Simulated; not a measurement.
# A look at 83SiO₂–17PbO (mol %) glass

An 83SiO₂–17PbO (mol %) glass at 3.48 g/cm³. The cell comes from a melt at 5000 K, run with the pair potential of Pedone and co-workers (2006) and cooled to 300 K at 50 K/ps; then Pb took the place of Sr. After that cell and atoms were relaxed with PBE. The frame is the periodic cell; solids at its faces reach over the edge.

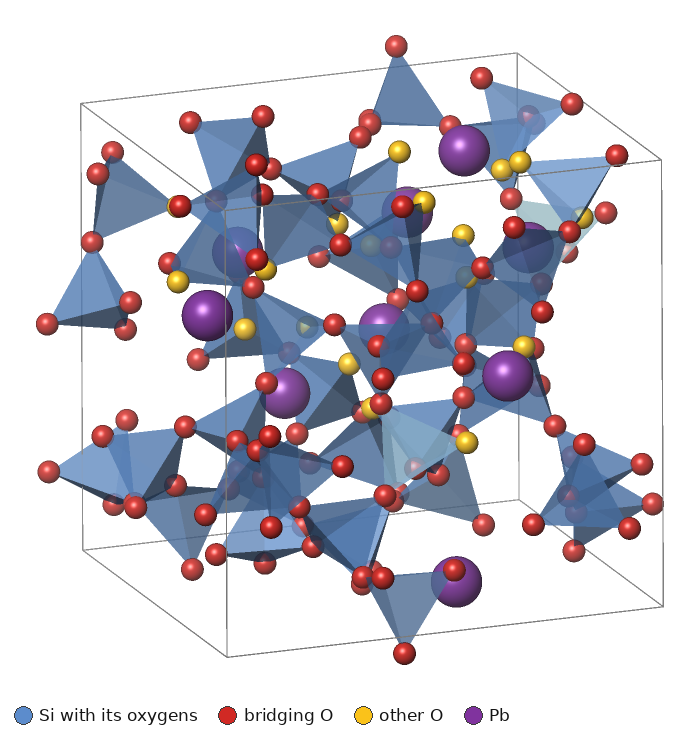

Each solid has a Si atom inside and that atom's oxygens at its corners. 79 of the 97 oxygens (red) bridge: they belong to two or more such atoms. The other 18 (yellow) don't. Neighbouring polyhedra share one corner each, never an edge. From a yellow oxygen the nearest Pb is 2.3 Å away on average, from a red one 4.0 Å: Pb sits where the network is cut.

Values given without a source come from calculations.

Measured cost: 14 min on 8 threads of Arm Neoverse N1, shared host (cell relaxation, PBE, Si44Pb9O97, 150 atoms, k-mesh 1×1×1, cutoff 420 eV).
